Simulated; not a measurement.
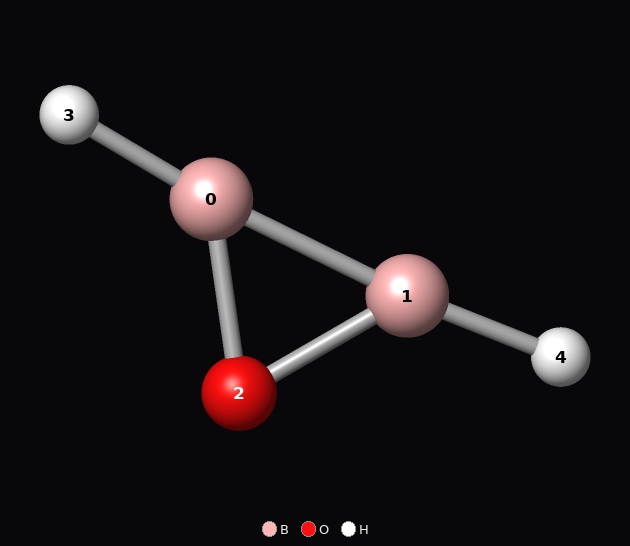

The picture shows the input geometry. Atoms are numbered from 0, in the order of the input.

Input file:

```yaml
crystal:
  periodic: [false, false, false]
  atoms:
    - {symbol: B, position_ang: [-0.697827, -0.163941, -0.363553]}
    - {symbol: B, position_ang: [0.633588, 0.463415, 0.170690]}
    - {symbol: O, position_ang: [0.218423, -0.828359, 0.427791]}
    - {symbol: H, position_ang: [-1.721879, -0.559160, -0.808207]}
    - {symbol: H, position_ang: [1.617695, 1.014546, 0.531778]}
basis:
  gaussian: {orbitals: "6-31G*"}
hamiltonian: {xc: {name: BLYP}, dispersion: d4}
md: {timestep: 0.5 fs, n_steps: 20, ensemble: nvt_nose_hoover, temperature: 1500, initial_velocities: maxwell_boltzmann, seed: 600}
```

Command:

```sh
dft run in.yaml --threads 2 --pin off --events-out ev --progress --plain --max-ram 4352MiB
```

Result (its end):

```
mean field -3430.31347583 eV, -126.0616950869 hartree, gradient 1.4e-5 eV, S^2 0.000000; 1 other end points of the search recorded, 0 dependent functions left out
the calculation of the forces begins
reference -3430.31370660 eV, -126.0617035674 hartree; 10, 10 occupied and 39, 39 virtual orbitals, 505 factors
md step    20: t =    10.00 fs  T =    94.4 K  F+E_penalty+E_count = -3430.43280998 eV  E_kin = 0.036616 eV  conserved = -3430.39705800 eV  (24 SCF iters, 3 dispersion substeps)
Total energy: -3430.43304074 eV, -126.0660890162 hartree
Atom 0 at    -0.660650    -0.179880    -0.363194 Å, force    -1.274217     0.136587     0.072112 eV/Å
Atom 1 at     0.631578     0.584849     0.166976 Å, force    -3.983185    -3.779804    -1.045092 eV/Å
Atom 2 at     0.197889    -0.901377     0.442720 Å, force     0.494985     2.087587    -0.537051 eV/Å
Atom 3 at    -1.785323    -0.425864    -0.841996 Å, force     1.070024     0.034420     0.347018 eV/Å
Atom 4 at     1.629916     0.908852     0.364593 Å, force     3.692392     1.521210     1.163012 eV/Å
Dipole moment:     0.044505     0.151322    -0.009144 e Å
```

Self-consistency was reached.

Time and hardware: the run behind this (5 atoms in its input) took 8.5 s of wall time on 2 threads of Arm Neoverse V2. The host was shared, and the program was a development build.
